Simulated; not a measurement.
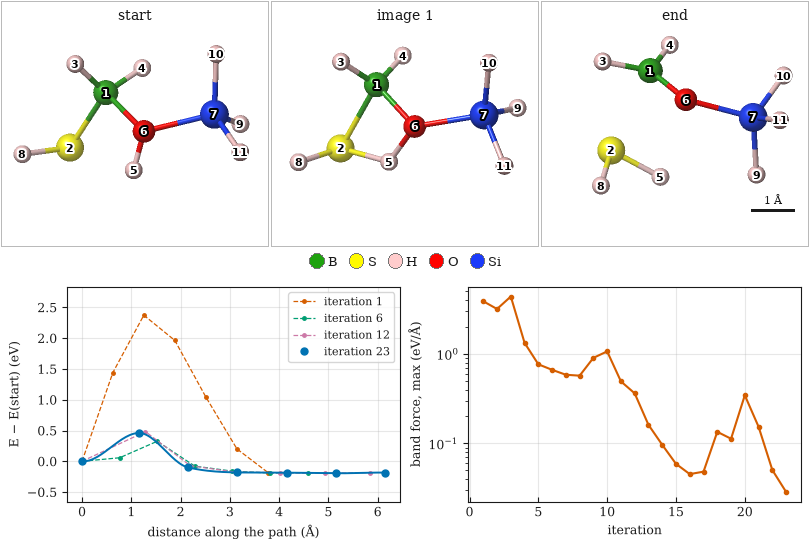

A search for the minimum-energy path of BSiH7SO by the nudged elastic band. Images are numbered from 0 (start) to 6 (end). The plot follows the band through its iterations. Style: ball-and-stick. Shown at a tilt.

The calculation used RKS PBE0-D4/def2-SVP. Run with 5 movable images; climbing image.

Q: Judge this run.

A: The run is converged, with reservations. The band converged in 23 iterations. The largest component of the band force went from 3.9 to 0.029 eV/Å. The climbing image converged on the top of the path. The largest force component is 0.47 eV/Å at the start and 0.58 eV/Å at the end; unless such forces sit on atoms held in place, that end is no minimum, and the barrier measured from it can be far off. The first iteration put the highest image at 2.37 eV. The energy climbs by 0.46 eV to image 1 and then falls by 0.64 eV, so the end point sits at −0.18 eV. Image 5 lies below both ends, at −0.19 eV, so an end isn't at the bottom of its valley.

The run took of the order of 11 core-minutes on a shared host.

Hardware: 3 threads of Intel Xeon at 2.3 GHz. The machine was shared, and the program was a development build.
